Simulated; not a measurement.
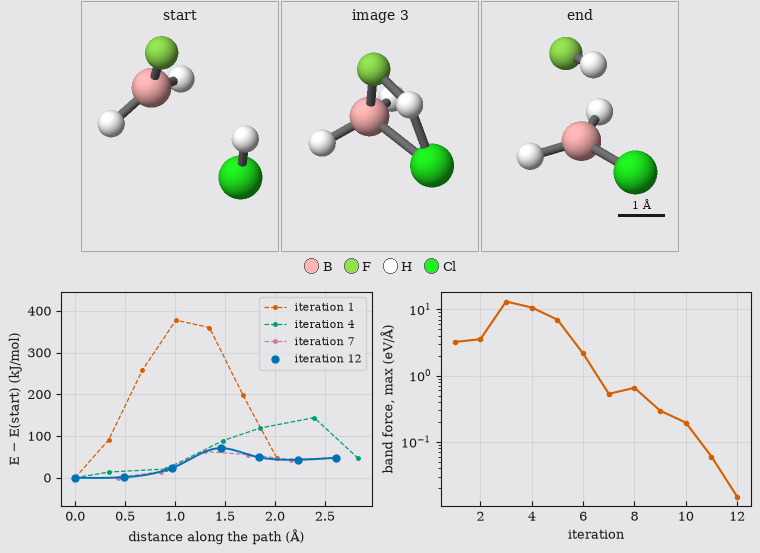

A nudged-elastic-band calculation for BH$_{3}$ClF, made up of BH$_{2}$F and HCl. Images are numbered from 0 (start) to 6 (end). The plot follows the band through its iterations. The picture is a ball-and-stick view, seen from a free direction.

Method: RKS PBE0-D4/def2-SVP.

Input
```yaml
crystal:
  periodic: [false, false, false]
  atoms:
    - {symbol: B, position_ang: [-0.249633, 0.357738, -0.876455]}
    - {symbol: F, position_ang: [0.805464, 1.076624, -0.521848]}
    - {symbol: H, position_ang: [-0.058111, -0.627947, -1.526591]}
    - {symbol: H, position_ang: [-1.331767, 0.779150, -0.589526]}
    - {symbol: H, position_ang: [0.917583, -0.405827, 1.856663]}
    - {symbol: Cl, position_ang: [-0.083637, -1.179738, 1.657857]}
basis:
  gaussian: {orbitals: def2-SVP}
hamiltonian: {xc: pbe0, dispersion: d4}
neb:
  images: 5
  climbing: true
  max_iterations: 40
  initial_path: idpp
  final_atoms:
    - {symbol: B, position_ang: [-0.628168, -0.287364, -0.422278]}
    - {symbol: F, position_ang: [1.252733, 1.010666, 0.185199]}
    - {symbol: H, position_ang: [-0.062105, -0.725295, -1.369944]}
    - {symbol: H, position_ang: [-1.327304, 0.672432, -0.439132]}
    - {symbol: H, position_ang: [1.374045, 0.580734, 0.995613]}
    - {symbol: Cl, position_ang: [-0.609302, -1.251173, 1.050643]}
```

Launched with:
```bash
dft run in.yaml --threads 2 --pin off --events-out ev --progress --plain --max-ram 4352MiB
```

How did the profile develop, and is the result final?

Answer. The run is converged, with reservations. The band converged in 12 iterations. The largest component of the band force went from 3.2 to 0.015 eV/Å. The climbing image converged on the top of the path. Its curvatures weren't checked. The largest force component is 0.26 eV/Å at the start and 0.28 eV/Å at the end; unless such forces sit on atoms held in place, that end is no minimum, and the barrier measured from it can be far off. The first iteration put the highest image at 377.7 kJ/mol. Relative to the start the highest point is image 3 at +71.0 kJ/mol and the end lies at +47.9 kJ/mol, but the profile dips to +43.1 kJ/mol at image 5 on the way, so an end point isn't at the bottom of its valley along this path.

Limits of the set-up: the start holds two separate molecules, 2.8 Å apart at their closest, whose relative position is a soft coordinate.

The run took 56 s on 2 threads of Intel Xeon Platinum 8488C (shared host).
